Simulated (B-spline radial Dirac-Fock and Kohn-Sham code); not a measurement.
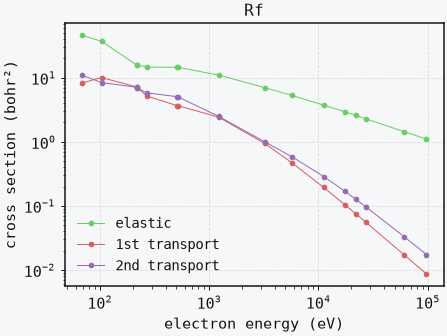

**Figure.** Integrated elastic and transport cross sections for electrons against energy. System: the rutherfordium atom. The calculation used Dirac partial waves in the static Dirac–Fock field with Furness–McCarthy exchange, no polarisation or absorption (a radial B-spline solver).

The elastic and first transport cross sections are 46.2 and 8.27 bohr² at 68.3 eV, 7.00 and 0.941 bohr² at 3.23 keV and 1.10 and 0.00862 bohr² at 97.7 keV. Their ratio goes from 5.6 through a lowest value of 2.2 at 217 eV and then grows to 130 as the scattering turns forward. The model is rough under about 200 eV.
